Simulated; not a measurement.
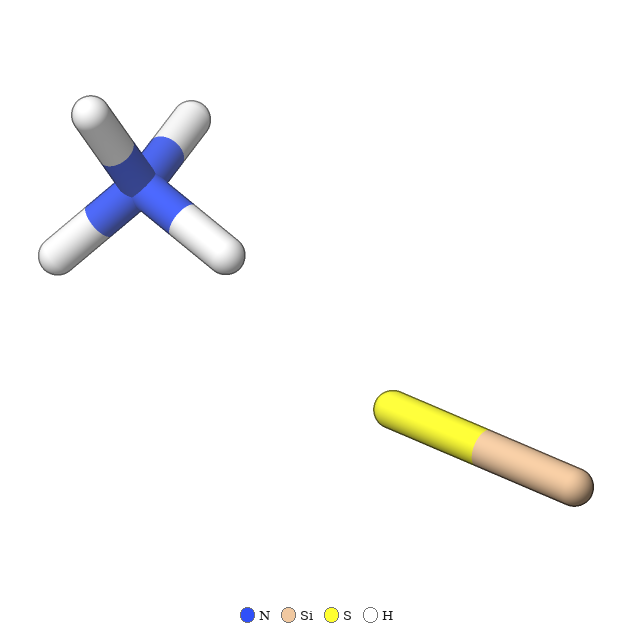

The picture shows a molecular structure as a stick model.

State: charge +1, singlet. Computed geometry: PBE0-D4/def2-TZVP optimisation. No frequency run is at hand to confirm it as a minimum.

Question: Count the atoms of each element.

Answer: H4NSSi(+), 7 atoms: 4 hydrogen, 1 nitrogen, 1 sulfur and 1 silicon. Judged by distances it falls into 2 fragments: NH4, SiS.

Question: Count the bonded pairs by element.

Answer: 4 N–H, 1 S–Si. Sticks follow a distance rule.

Timing: the PBE0-D4/def2-TZVP run behind this (7 atoms in its input) needed 27 s (wall time) on 2 threads of Arm Neoverse V1. The host was shared with other jobs. The program was a development build.
